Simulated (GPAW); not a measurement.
# Near-edge structure at the O K edge of TaVO4 (Cmmm), part 2 of 4

Aim: the near-edge shape at the O K edge of TaVO4 (Cmmm), and what the core hole does to it.

GPAW 26.7.0; X-ray absorption from dipole matrix elements to empty bands, plane-wave PAW LDA+U.

So far. Step 2 (Ground state of the crystal): The mesh shows a gap of 1.83 eV, so the hole is first treated in a charged cell, without the excited electron. Step 3 (Spectrum without a core hole, O atom 5): Main maxima below 24 eV (height): 1.9 eV (1.26), 3.5 eV (1.96), 8.0 eV (1.43), 12.1 eV (1.98) and 21.2 eV (0.60). A K edge sees empty p states; the first features are O p mixed into the empty d states of the Ta and V neighbours, and the broad ones above probably into the cations' higher empty bands.

### Step 4. Spectrum without a core hole, O atom 9

Without a hole the spectrum is the empty density of states of the right symmetry on the absorber, weighted by matrix elements. It needs only the small cell and serves as the baseline. The data set with a hole of occupation 0 only carries the core orbital.

The absorber has 2 Ta at 2.02 Å and 1 V at 2.07 Å (distorted trigonal planar, site symmetry m2m).

The input, xas.py:

```python
import numpy as np
from ase import Atoms
from ase.parallel import parprint, paropen
from gpaw import GPAW, PW, FermiDirac, Mixer, MixerDif, setup_paths
from gpaw.test import gen
setup_paths.insert(0, '.')
gen('O', name='nch1s', xcname='LDA', corehole=(1, 0, 0), write_xml=True)
from gpaw.mpi import world
world.barrier()

atoms = Atoms('Ta2V2O8',
    cell=[[6.61276025, 0, 0],
     [3.30638013, 3.36477186, 3.10972858],
     [3.30638013, -3.36477186, 3.10972858]],
    scaled_positions=[[0.75, 0.25, 0.25],
     [0.25, 0.75, 0.75],
     [0.5, 0, 0],
     [0, 0.5, 0.5],
     [0.452009, 0.25, 0.25],
     [0.952009, 0.75, 0.75],
     [0.047991, 0.25, 0.25],
     [0.547991, 0.75, 0.75],
     [0.5, 0.692707, 0.307293],
     [0, 0.192707, 0.807293],
     [0.5, 0.307293, 0.692707],
     [0, 0.807293, 0.192707]],
    magmoms=[0.0, 0.0, 2.0, -2.0, 0.0, 0.0, 0.0, 0.0, 0.0, 0.0, 0.0, 0.0],
    pbc=True)
atoms.calc = calc = GPAW(legacy_gpaw=True, mode=PW(500, force_complex_dtype=True), xc='LDA', setups={'V': ':d,4', 8: 'nch1s'},
    kpts={'size': (3, 3, 3), 'gamma': True}, occupations=FermiDirac(0.02),
    charge=0, mixer=MixerDif(0.05, 8, 50), maxiter=150,
    convergence={'density': 0.0001, 'eigenstates': 1e-6}, txt='scf.txt')
energy = atoms.get_potential_energy() + calc.get_reference_energy()
ef = calc.get_fermi_level()
out = dict(energy=energy, fermi=ef, forces=atoms.get_forces().tolist(), magmoms=atoms.get_magnetic_moments().tolist())
parprint(f'all-electron energy {energy:.4f} eV, Fermi level {ef:.4f} eV')
ev = np.array([[calc.get_eigenvalues(k, s) for k in range(len(calc.get_ibz_k_points()))] for s in range(calc.get_number_of_spins())])
out['homo'], out['lumo'], out['counts'] = ev[ev < ef].max(), ev[ev > ef].min(), sorted(set((ev < ef).sum((0, 2)).tolist()))
out['filled'] = (ev[:, 0] < ef).sum(1).tolist()

from ase.units import Ha
from gpaw.xas import dipole_matrix_elements
nb = int(calc.get_number_of_electrons() / 2) + 105
top, nb = nb, nb + 8 + nb // 12
nscf = calc.fixed_density(kpts={'size': (3, 3, 3), 'gamma': True}, nbands=nb,
    convergence={'bands': top, 'eigenstates': 5e-3}, maxiter=60, txt='nscf.txt')
cell = atoms.cell.array
ops = [cell.T @ U.T @ np.linalg.inv(cell.T) for U in nscf.wfs.kd.symmetry.op_scc]
filled = [50, 50]  # bands filled in the ground state, by spin
E = np.arange(-25, 34, 0.1)
fwhm = np.interp(E, [4, 25], [0.9, 3.5])
Y, X, zero, highest = 0, 0, 1e9, 1e9
for spin in range(nscf.get_number_of_spins()):
    wfs = nscf.wfs
    mine = wfs.bd.get_slice()  # this rank's bands
    A = dipole_matrix_elements(wfs.setups[8])
    eps = np.zeros((wfs.kd.nibzkpts, nb))
    d = np.zeros((3, A.shape[1], wfs.kd.nibzkpts, nb), complex)
    for kpt in wfs.kpt_u:
        if kpt.s == spin and 8 in kpt.P_ani:
            eps[kpt.k, mine] = kpt.eps_n * Ha
            d[:, :, kpt.k, mine] = (kpt.weight * wfs.nspins / 2) ** 0.5 * np.inner(A, kpt.P_ani[8])
    world.sum(eps)
    world.sum(d)
    T = np.einsum('amkn,bmkn->abkn', d, d.conj()).real
    T = sum(np.einsum('ai,ijkn,bj->abkn', R, T, R) for R in ops) / len(ops)
    empty = np.ones_like(eps, bool) & (np.arange(nb) >= filled[spin])
    zero, highest = min(zero, eps[empty].min()), min(highest, eps[:, top - 1].min())
    lines = [(eps, T, empty)] if spin == 0 else lines + [(eps, T, empty)]
for eps, T, empty in lines:
    f = np.einsum('aakn->akn', T).reshape(3, -1)
    x = eps.ravel() - zero
    w = np.interp(x, E, fwhm) / 2.35482
    g = np.exp(-0.5 * ((E[:, None] - x) / w) ** 2) / (w * (2 * np.pi) ** 0.5)
    Y = Y + (f * empty.ravel()) @ g.T
    X = X + (f * ~empty.ravel()) @ g.T
out.update(E=E.round(2).tolist(), xas=Y.tolist(), xes=X.tolist(), zero=zero, valid=highest - zero, nk=len(eps), nb=nb)
for i in range(0, len(E), 10):
    parprint(f'{E[i]:7.2f}', *(f'{v:10.3e}' for v in Y[:, i]))
import json
with paropen('out.json', 'w') as f:
    json.dump(out, f)
```

Started as:

```sh
> OMP_NUM_THREADS=1 mpirun -n 4 gpaw python xas.py
```

Numbers of over 12 decimals in the logs are rounded to 6 here.

Log:

```text
Input parameters:
  convergence: {density: 0.0001,
                eigenstates: 1e-06}
  kpts: {gamma: True,
         size: (3, 3, 3)}
  maxiter: 150
  mixer: {backend: pulay,
          beta: 0.05,
          method: difference,
          nmaxold: 8,
          weight: 50}
  mode: {ecut: 500.0,
         force_complex_dtype: True,
         name: pw}
  occupations: {fixmagmom: False,
                name: fermi-dirac,
[...]
2s:      -0.872866    -0.873954
2p:      -0.337925    -0.341740
*d:                    0.050276
*f:                    0.077289
-------------------------------
all-electron energy -915715.4269 eV, Fermi level 6.5357 eV
 -25.00 7.261e-252 6.205e-253 2.870e-252
 -24.00 3.997e-242 3.612e-243 1.618e-242
 -23.00 1.403e-232 1.344e-233 5.808e-233
 -22.00 3.142e-223 3.201e-224 1.327e-223
[...]
32.00  1.344e-04  1.444e-04  1.968e-04
  33.00  1.447e-04  1.765e-04  2.354e-04
[key lines of the parts left out:]
Converged after 24 iterations.
Dipole moment: (-0.000000, -0.000000, -0.000000) |e|*Ang
Free energy:   -112.319554
Fermi level: 6.53567
```

Elapsed: 2.1 min, on 4 MPI ranks of Intel Xeon Platinum 8259CL at 2.50GHz (Skylake/Cascade Lake), shared host; peak memory 0.44 GiB; 8.4 min of CPU time.

The O K spectrum, O atom 9, no core hole (energy from the lowest empty level; intensity scaled to a mean of 1 over the first 20 eV; polarised curves are means over the symmetry-equivalent atoms):

```tsv
E (eV)	isotropic	ε ∥ x	ε ∥ y	ε ∥ z
-2.0	0.00	0.00	0.00	0.00
-0.5	0.03	0.00	0.07	0.00
1.0	0.89	0.59	1.25	0.85
2.5	1.42	3.39	0.60	0.27
4.0	0.60	0.39	1.09	0.31
5.5	0.69	0.25	1.03	0.80
7.0	1.55	0.43	1.44	2.76
8.5	1.38	1.33	1.26	1.54
10.0	1.08	0.67	1.03	1.53
11.5	1.60	1.49	1.33	1.98
13.0	1.60	1.10	2.36	1.33
14.5	0.90	0.56	1.57	0.56
16.0	0.49	0.55	0.47	0.44
17.5	0.38	0.35	0.27	0.53
19.0	0.49	0.49	0.47	0.52
20.5	0.68	0.85	0.74	0.44
22.0	0.64	0.91	0.57	0.42
23.5	0.56	0.95	0.30	0.42
25.0	0.49	0.82	0.25	0.39
26.5	0.44	0.59	0.30	0.44
28.0	0.49	0.52	0.38	0.57
29.5	0.57	0.54	0.48	0.71
31.0	0.73	0.65	0.65	0.90
```

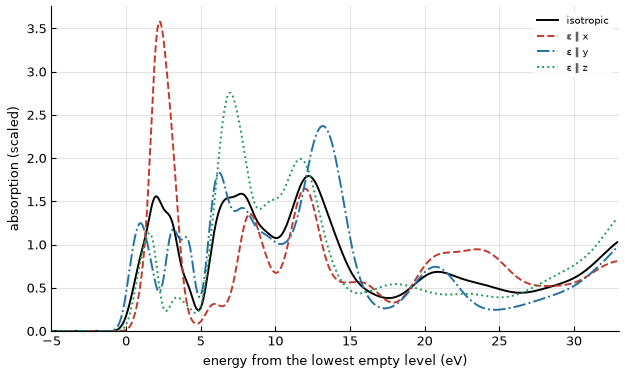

The O K edge, O atom 9, no core hole: main maxima at 2.0, 7.7 and 12.2 eV.

Main maxima below 24 eV (height): 2.0 eV (1.56), 7.7 eV (1.59), 12.2 eV (1.79) and 20.9 eV (0.69). 

The same matrix elements for filled bands give the O K emission of O atom 9 (ground-state approximation; energy from the lowest empty level, largest value 1):

```tsv
E (eV)	emission
-24.0	0.00
-22.5	0.00
-21.0	0.00
-19.5	0.00
-18.0	0.00
-16.5	0.00
-15.0	0.00
-13.5	0.00
-12.0	0.00
-10.5	0.00
-9.0	0.01
-7.5	0.48
-6.0	0.60
-4.5	0.98
-3.0	0.55
-1.5	0.03
0.0	0.00
1.5	0.00
3.0	0.00
```

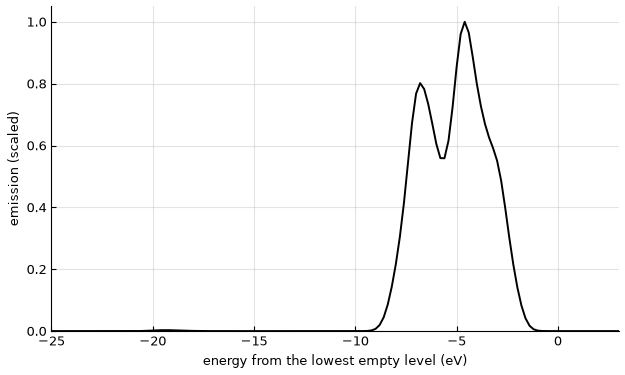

X-ray emission from the filled bands.

Emission maxima: -6.8 eV (0.80) and -4.6 eV (1.00).

### Step 5. Cell without a hole, the energy reference

The photon energy needs a difference of total energies, so the cell and mesh of the coming hole run are first run without a hole.

This run holds the same structure in another cell (a 6.613 → 5.650 Å, α 73.1 → 108.4°, β 54.2 → 66.8°, γ 54.2 → 73.1°).

The input, scf.py:

```python
import numpy as np
from ase import Atoms
from ase.parallel import parprint, paropen
from gpaw import GPAW, PW, FermiDirac, Mixer, MixerDif, setup_paths
from gpaw.test import gen
setup_paths.insert(0, '.')
gen('O', name='nch1s', xcname='LDA', corehole=(1, 0, 0), write_xml=True)
from gpaw.mpi import world
world.barrier()

atoms = Atoms('Ta2V2O8',
    cell=[[3.30638013, 3.36477186, 3.10972858],
     [3.30638013, -3.36477186, 3.10972858],
     [3.30638013, 3.36477186, -3.10972858]],
    scaled_positions=[[0.25, 0, 0.75],
     [0.75, 0, 0.25],
     [0, 0.5, 0.5],
     [0.5, 0.5, 0],
     [0.25, 0.702009, 0.452009],
     [0.75, 0.702009, 0.952009],
     [0.25, 0.297991, 0.047991],
     [0.75, 0.297991, 0.547991],
     [0.692707, 0.807293, 0.5],
     [0.192707, 0.807293, 0],
     [0.307293, 0.192707, 0.5],
     [0.807293, 0.192707, 0]],
    magmoms=[0.0, 0.0, 2.0, -2.0, 0.0, 0.0, 0.0, 0.0, 0.0, 0.0, 0.0, 0.0],
    pbc=True)
atoms.calc = calc = GPAW(legacy_gpaw=True, mode=PW(500, force_complex_dtype=True), xc='LDA', setups={'V': ':d,4', 4: 'nch1s'},
    kpts={'size': (3, 3, 3), 'gamma': True}, occupations=FermiDirac(0.02),
    charge=0, mixer=MixerDif(0.05, 8, 50), maxiter=150,
    convergence={'density': 0.0001, 'eigenstates': 1e-6}, txt='scf.txt')
energy = atoms.get_potential_energy() + calc.get_reference_energy()
ef = calc.get_fermi_level()
out = dict(energy=energy, fermi=ef, forces=atoms.get_forces().tolist(), magmoms=atoms.get_magnetic_moments().tolist())
parprint(f'all-electron energy {energy:.4f} eV, Fermi level {ef:.4f} eV')
ev = np.array([[calc.get_eigenvalues(k, s) for k in range(len(calc.get_ibz_k_points()))] for s in range(calc.get_number_of_spins())])
out['homo'], out['lumo'], out['counts'] = ev[ev < ef].max(), ev[ev > ef].min(), sorted(set((ev < ef).sum((0, 2)).tolist()))
out['filled'] = (ev[:, 0] < ef).sum(1).tolist()
import json
with paropen('out.json', 'w') as f:
    json.dump(out, f)
```

Started as:

```sh
> OMP_NUM_THREADS=1 mpirun -n 4 gpaw python scf.py
```

Log:

```text
Input parameters:
  convergence: {density: 0.0001,
                eigenstates: 1e-06}
  kpts: {gamma: True,
         size: (3, 3, 3)}
  maxiter: 150
  mixer: {backend: pulay,
          beta: 0.05,
          method: difference,
          nmaxold: 8,
          weight: 50}
  mode: {ecut: 500.0,
         force_complex_dtype: True,
         name: pw}
  occupations: {fixmagmom: False,
                name: fermi-dirac,
[...]
2s(2) :    -0.872866     1.079797
*s    :     0.127134
2p(4) :    -0.337925     0.876472
*p    :     0.662075
*d    :     0.000000
--------------------------------

Diagonalizing with gridspacing h=0.050

state   all-electron     PAW
-------------------------------
2s:      -0.872866    -0.873954
2p:      -0.337925    -0.341740
*d:                    0.050276
*f:                    0.077289
-------------------------------
all-electron energy -915715.4265 eV, Fermi level 6.5358 eV
[key lines of the parts left out:]
Converged after 25 iterations.
Dipole moment: (-0.000000, -0.000000, -0.000000) |e|*Ang
Free energy:   -112.319144
Fermi level: 6.53580
```

Elapsed: 63 s, on 4 MPI ranks; peak memory 0.3 GiB; 4.2 min of CPU time.

Reference energy: -915715.426 eV with the cores included.

(Part 2 of 4 ends here.)

[Banner, clock and machine lines of the logs are left out without a mark of their own.]

[Logs are printed without paths, hosts, clocks, repeated set-up lines and the standing remarks that a program may print on its own settings, such as how far it seeks lower states.]

[Hosts, paths, dates, database ids (printed as entryN), source tags and the programs' standing remarks are cut or masked in the printed files.]

[Lists of maxima count a maximum above −3 eV only where it reaches 4 % of the highest in the window and stands out from its surroundings by 2 % of it (1.5 % where it reaches 55 %); shoulders and weaker maxima are passed over, and of the rest the first, up to two pre-edge ones and the few strongest are named.]
